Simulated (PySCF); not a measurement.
Geometry relaxation of C3H8

System: C3H8 (propane), SMILES CCC.
Method: PBE0-D3(BJ)/def2-SVP geometry optimisation, gas phase (PySCF 2.14.0).

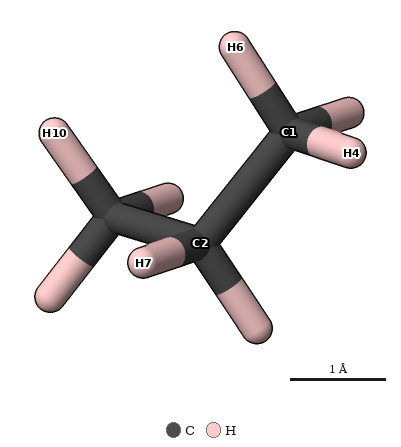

Figure 1. The starting structure (stick view, seen at a tilt; atoms are numbered from 1 in the order of the input). Bond lengths as drawn: C–C 1.52 Å and C–H 1.09 Å.

The input:
```
{"job": {"xc": "PBE0", "basis": "def2-SVP", "d3": "d3bj", "grid": 1, "kind": "geom"}, "charge": 0, "multiplicity": 1}
C      1.170564     0.516805    -0.104686
C      0.132888    -0.598909    -0.109711
C     -1.266819    -0.067492     0.173261
H      2.163773     0.119907    -0.303648
H      0.937322     1.256608    -0.867890
H      1.186977     1.016156     0.861940
H      0.396248    -1.342155     0.646338
H      0.142130    -1.096971    -1.081891
H     -1.994330    -0.876143     0.164971
H     -1.300418     0.414444     1.148179
H     -1.557486     0.663091    -0.578790
```

The first line tells a small driver script what to run in PySCF; the rest is the geometry in Å.

Launched with:
```bash
OMP_NUM_THREADS=1 python <driver script> task.json out
```

Log:
```
step   0  E = -118.90555414  max force = 0.014068
step   1  E = -118.90671586  max force = 0.002773
step   2  E = -118.90673048  max force = 0.000077
optimisation converged
```

Trajectory as extended XYZ (Å, eV, eV/Å), 3 frames, from step=0 to step=2:
```
11
Properties=species:S:1:pos:R:3:forces:R:3 step=0 energy=-3235.58493
C     1.1706    0.5168   -0.1047   -0.3338  -0.6077  -0.0404
C     0.1329   -0.5989   -0.1097   -0.1569   0.7234   0.1251
C    -1.2668   -0.0675    0.1733    0.5485  -0.3958  -0.1354
H     2.1638    0.1199   -0.3036    0.4552  -0.0579  -0.0726
H     0.9373    1.2566   -0.8679   -0.0404   0.3637  -0.2991
H     1.1870    1.0162    0.8619    0.0630   0.2702   0.3876
H     0.3962   -1.3422    0.6463    0.1019  -0.3277   0.1640
H     0.1421   -1.0970   -1.0819    0.0313  -0.2681  -0.2700
H    -1.9943   -0.8761    0.1650   -0.3887  -0.2640   0.0207
H    -1.3004    0.4144    1.1482   -0.0914   0.2321   0.4092
H    -1.5575    0.6631   -0.5788   -0.1887   0.3318  -0.2890
11
Properties=species:S:1:pos:R:3:forces:R:3 step=1 energy=-3235.61655
C     1.1775    0.5134   -0.1080    0.0428   0.0864   0.0068
C     0.1309   -0.5870   -0.1071    0.0310  -0.1426  -0.0254
C    -1.2719   -0.0777    0.1746   -0.0748   0.0589   0.0202
H     2.1870    0.1217   -0.3101   -0.0256   0.0027   0.0034
H     0.9553    1.2737   -0.8762    0.0135  -0.0198   0.0273
H     1.2104    1.0320    0.8655    0.0062  -0.0119  -0.0351
H     0.4021   -1.3519    0.6437   -0.0120   0.0326  -0.0432
H     0.1445   -1.1084   -1.0819    0.0014   0.0196   0.0522
H    -2.0146   -0.8912    0.1688    0.0220   0.0124  -0.0014
H    -1.3260    0.4152    1.1603   -0.0070  -0.0142  -0.0330
H    -1.5851    0.6644   -0.5797    0.0026  -0.0240   0.0281
11
Properties=species:S:1:pos:R:3:forces:R:3 step=2 energy=-3235.61694
C     1.1781    0.5164   -0.1087    0.0028   0.0032   0.0004
C     0.1319   -0.5874   -0.1074   -0.0009  -0.0015   0.0001
C    -1.2735   -0.0792    0.1758   -0.0028   0.0033   0.0006
H     2.1863    0.1239   -0.3124   -0.0040   0.0022   0.0001
H     0.9553    1.2763   -0.8757    0.0017  -0.0018   0.0023
H     1.2127    1.0341    0.8640    0.0020  -0.0014  -0.0032
H     0.4043   -1.3510    0.6418    0.0006  -0.0003  -0.0021
H     0.1454   -1.1078   -1.0808    0.0006  -0.0007   0.0016
H    -2.0126   -0.8951    0.1700    0.0033   0.0024   0.0002
H    -1.3287    0.4129    1.1608   -0.0018  -0.0021  -0.0027
H    -1.5890    0.6613   -0.5775   -0.0015  -0.0034   0.0027
```

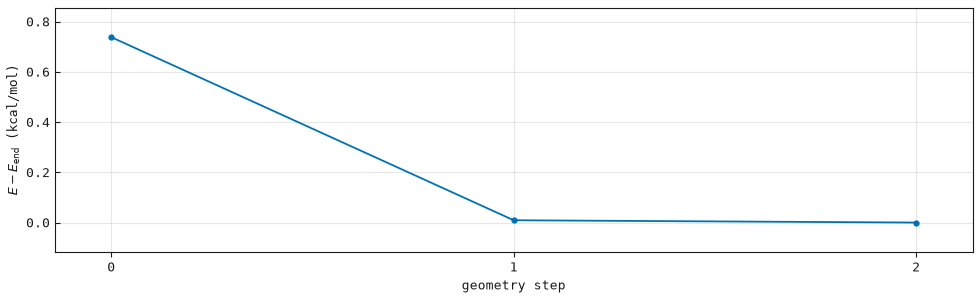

Figure 2. Progress of the relaxation, step by step (steps are counted from 0).

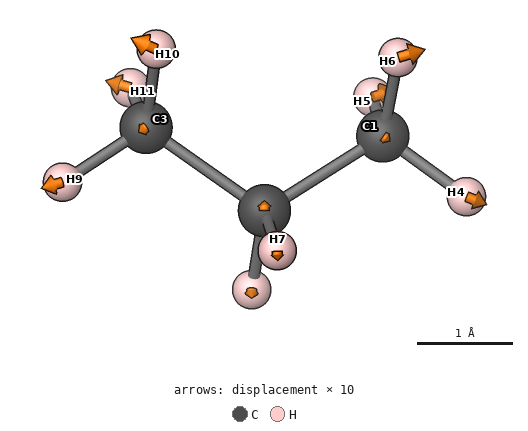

Figure 3. The starting structure with the displacements as orange arrows, magnified 10 times (ball-and-stick view, seen at a tilt). The two geometries are laid on each other by the best rigid fit. The largest moves after the best rigid fit, 0.031 Å, are those of H6 and H10. Largest moves by element: H 0.031 Å, C 0.012 Å. Among the contacts that change: C1–H4 1.088 → 1.101 Å. Among the angles that change: H7–C2–H8 107.7° → 105.6°. After 2 geometry steps the energy has fallen by 0.74 kcal/mol. Largest force component: 0.72 eV/Å at the start, 0.004 eV/Å at the end. (Atoms are counted from 1 in the order of the input.)

Key numbers:

```csv
quantity,value
outcome,converged
total energy,−118.906730 hartree
dipole moment,0.05 D
point group,C2v
hardware,"1 CPU thread, shared host"
wall time,5.3 s
peak memory,0.35 GiB
```

Hardware used: one thread of Arm Neoverse V1. The machine was shared with other jobs.
